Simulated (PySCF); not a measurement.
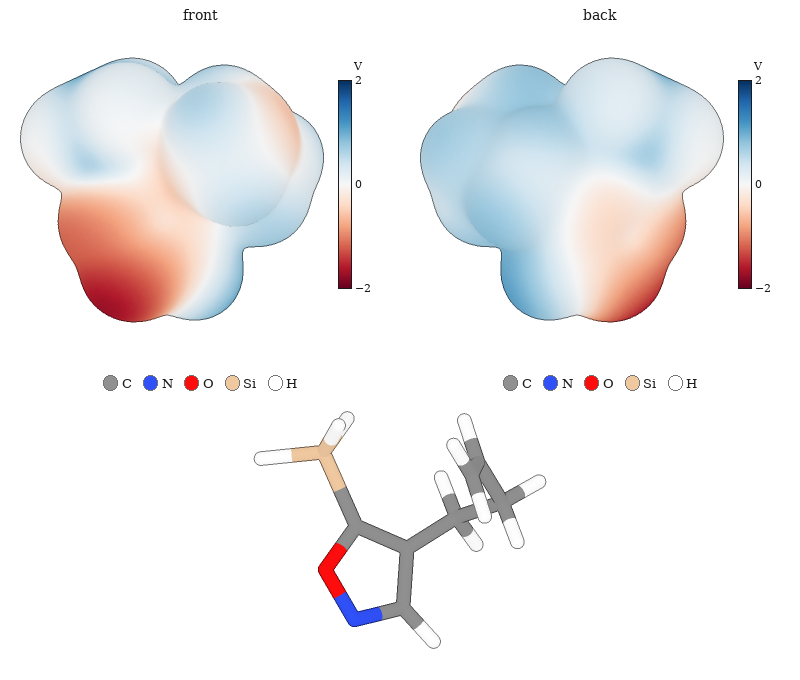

The picture shows: C7H11NOSi (SMILES C=CCCc1cnoc1[SiH3]). The electrostatic potential painted on the density surface at 0.001 e/bohr³, seen from the front and from behind; the colour scale runs from red (negative) to blue (positive). The bare structure is drawn below in the same view.

Geometry: GFN2-xTB.

Method: PBE0/pcSseg-1, SCF density, gas phase, non-relativistic (PySCF 2.14.0).

```yaml
atoms:
  - { symbol: C, position_ang: [2.1228, -0.4274, 1.2662] }
  - { symbol: C, position_ang: [1.4957, 0.6868, 0.9408] }
  - { symbol: C, position_ang: [1.3728, 1.2134, -0.4524] }
  - { symbol: C, position_ang: [-0.0997, 1.2378, -0.9012] }
  - { symbol: C, position_ang: [-0.6579, -0.1401, -0.9318] }
  - { symbol: C, position_ang: [-0.5415, -1.0959, -1.9686] }
  - { symbol: N, position_ang: [-1.1098, -2.2214, -1.6366] }
  - { symbol: O, position_ang: [-1.6099, -2.0576, -0.3921] }
  - { symbol: C, position_ang: [-1.3463, -0.8140, 0.0495] }
  - { symbol: Si, position_ang: [-1.9473, -0.3844, 1.7737] }
  - { symbol: H, position_ang: [2.1796, -0.7763, 2.2831] }
  - { symbol: H, position_ang: [2.6163, -1.0370, 0.5268] }
  - { symbol: H, position_ang: [1.0026, 1.2781, 1.7020] }
  - { symbol: H, position_ang: [1.7669, 2.2325, -0.4946] }
  - { symbol: H, position_ang: [1.9515, 0.5913, -1.1379] }
  - { symbol: H, position_ang: [-0.6794, 1.8503, -0.2081] }
  - { symbol: H, position_ang: [-0.1634, 1.6803, -1.8980] }
  - { symbol: H, position_ang: [-0.0731, -0.9891, -2.9267] }
  - { symbol: H, position_ang: [-3.2027, -1.0958, 1.9963] }
  - { symbol: H, position_ang: [-2.1564, 1.0647, 1.8172] }
  - { symbol: H, position_ang: [-0.9297, -0.7794, 2.7466] }
```

Where is the surface potential most negative and most positive?

The most negative region (about −1.7 V) lies over N7, the most positive (about +1.0 V) over Si10 and H18. N7 is a likely acceptor of a hydrogen bond.

How polar is the molecule by this calculation?

Its dipole moment is 3.32 D.

Time and hardware: the PBE0/pcSseg-1 NMR shielding run behind this (21 atoms in its input) took 1.8 min (wall time) on one thread of Arm Neoverse V1, with a peak memory of 1.1 GiB. The host was shared, so the time is rough.
